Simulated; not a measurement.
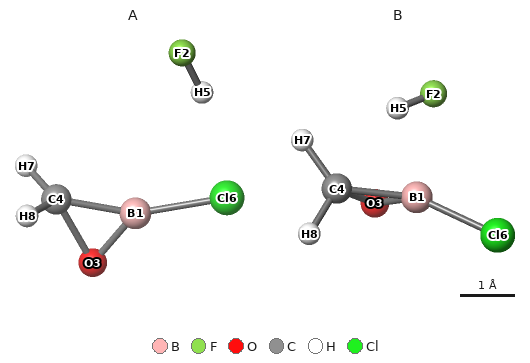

Two geometries of CH3BClFO (started from a transition state, displaced along its imaginary mode), drawn at one scale. One is the start of a relaxation, the other its converged end. The picture is a ball-and-stick view, seen face on.

Level of theory: RKS PBE0-D4/def2-TZVP. Set-up: force threshold 0.005 eV/Å; at most 200 steps.

> Which of the two is the end point?

Structure A is the relaxed one. The largest move after the best rigid fit is that of F2, 1.40 Å. Largest moves by element: F 1.40 Å, H 1.37 Å, O 1.19 Å, Cl 0.94 Å, B 0.49 Å, C 0.44 Å. Near-neighbour distances that change, for instance: B1–F2 1.974 → 3.548 Å, F2–H5 0.794 → 0.926 Å, O3–C4 1.493 → 1.523 Å, C4–H7 1.106 → 1.085 Å. Bond angles that change, for instance: C4–B1–Cl6 148.2° → 157.3°, B1–C4–H7 130.3° → 122.1°, B1–C4–H8 115.9° → 122.1°. Among other motions, torsion angles change about B1–O3 by about 30°. After 49 accepted moves (59 points after the start) the energy has fallen by 1.341 eV. The largest force component goes from 10 to 0.0034 eV/Å. The line search rejected the trial steps at points 5, 9, 13, 15, 21, 23, 28, 33 and more of the run, counted from 0.

Time and hardware: the PBE0-D4/def2-TZVP run behind this (8 atoms in its input) took 1.8 min of wall time on 4 threads (processor not recorded). The program was a development build.
